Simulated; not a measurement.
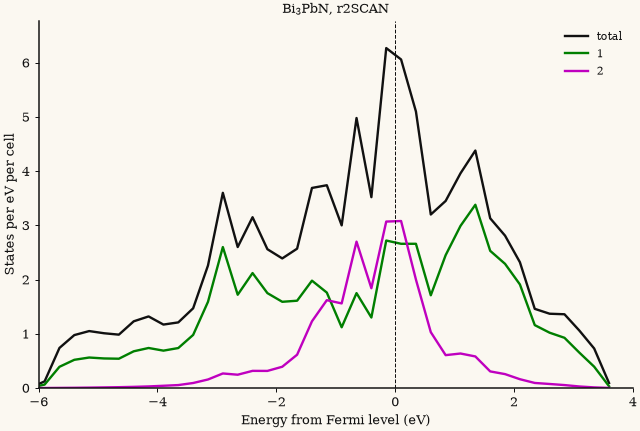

Density of states. Energies are counted from the Fermi level. The partial curves are projected on Löwdin-orthogonalised atomic shells.

Calculation on Bi3PbN, space group P1 (No. 1), 5 atoms in the cell, a structure borrowed from another compound.

Computed with an electronic-structure code: DFT with r2SCAN, PAW plane waves, no spin polarisation, 4×4×4 k mesh, 500 eV cutoff.

Question: The numbered curves are projections. Which is which? The candidates: Bi 6p, N 2p.

Answer: 1 is Bi 6p; 2 is N 2p.

Question: Metal or insulator, and how many states lie at the Fermi level?

Answer: It is a metal. The density of states at the Fermi level is about 6.2 per eV and cell (mean within 0.25 eV), or 1.2 per atom.

The structure was built from a prototype or by substitution, so it need not be a known phase. The atoms aren't at rest in this cell (largest force 5.3 eV/Å), so the relaxed material can differ. The cell is at 20 GPa in this functional. Spin-orbit coupling is left out, which matters for Bi and Pb. The run has no spin polarisation, and a density of states this high at the Fermi level may favour a magnetic state.

The run behind this (5 atoms in its input) took 83 s of wall time on one thread (processor not recorded). The program was a development build.
